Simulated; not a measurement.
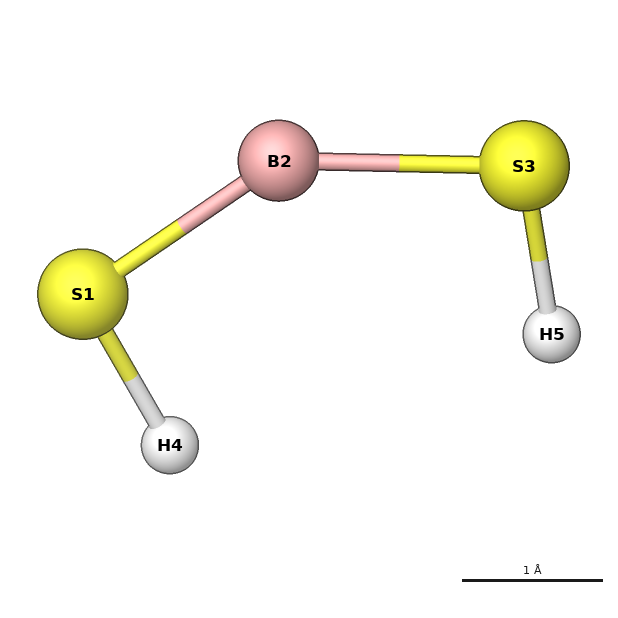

The atoms are numbered. State: neutral, doublet. The geometry was computed by an optimisation with PBE-D4/def2-SVP. No frequency run is at hand to confirm it as a minimum.

Give the bond lengths.

| bond | length (Å) | order |
| --- | --- | --- |
| S1–B2 | 1.761 | single |
| S1–H4 | 1.381 | single |
| B2–S3 | 1.761 | single |
| S3–H5 | 1.381 | single |

Run time: the run behind this (5 atoms in its input) took 8 s (wall time) on 2 threads of AMD EPYC 7R13. The host was shared with other jobs. The program was a development build.
